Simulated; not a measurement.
# BNH4 (SMILES BN): methods side by side

BNH4: 6 atoms, total charge 0, spin state singlet. As SMILES, `BN`. The coordinates come from a PBE0-D4/def2-TZVP relaxation.

```xyz
6

B    -0.1282   -0.6796   -0.0256
N     0.1461    0.6774    0.0108
H     0.2258   -1.3680    0.8875
H    -0.7120   -1.1287   -0.9692
H    -0.1216    1.3137   -0.7208
H     0.6320    1.1214    0.7713
```

Each level gives the energy change with the B1–H3 bond stretched from 1.197 to 2.993 Å (eV). The values are calculated.

| level | kind | program | value (eV) | less FCI/STO-3G | CPU time (all runs) |
| --- | --- | --- | --- | --- | --- |
| HF/STO-3G (restricted) | Hartree–Fock | unnamed code | 10.19 | +4.55 | 0.13 s |
| SVWN5/STO-3G (restricted) | LDA | unnamed code | 7.47 | +1.83 | 1.1 s |
| PBE/STO-3G (restricted) | GGA | unnamed code | 7.18 | +1.54 | 1.7 s |
| revPBE/STO-3G (restricted) | GGA | unnamed code | 7.07 | +1.43 | 1.7 s |
| r2SCAN0/STO-3G (restricted) | hybrid meta-GGA | unnamed code | 8.31 | +2.67 | 3.8 s |
| B2PLYP/STO-3G (restricted) | double hybrid | unnamed code | 7.51 | +1.87 | 2.1 s |
| CCSD(T)/STO-3G (restricted) | coupled cluster or CI | unnamed code | 5.59 | -0.05 | 0.21 s |
| CCSDT(Q)/STO-3G (restricted) | coupled cluster or CI | unnamed code | 5.66 | +0.02 | 0.46 s |
| FCI/STO-3G | exact in the basis | unnamed code | 5.64 | 0.00 | 7.8 s |

FCI/STO-3G is exact within its basis and frozen core, so for wave-function methods in that basis the difference is their error; functionals converge differently with the basis, so for them it is only a difference. Spin-restricted single references rise too steeply as a bond breaks, Hartree–Fock most of all. Perturbation and coupled-cluster corrections on them can overshoot downwards. The first shape isn't each level's own minimum. The values span 5.59 to 10.19 eV. All rows use very small basis sets, so even the best lies far from the true value. CPU times are rough (shared hosts): they show what a rung costs within a factor of a few.

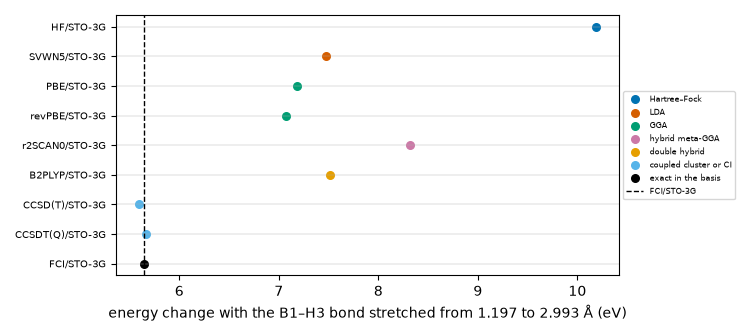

The values of the table, level by level.

Hardware used for the timed runs behind this: one thread of Arm Neoverse V1. The machines were shared with other jobs. The program was a development build.
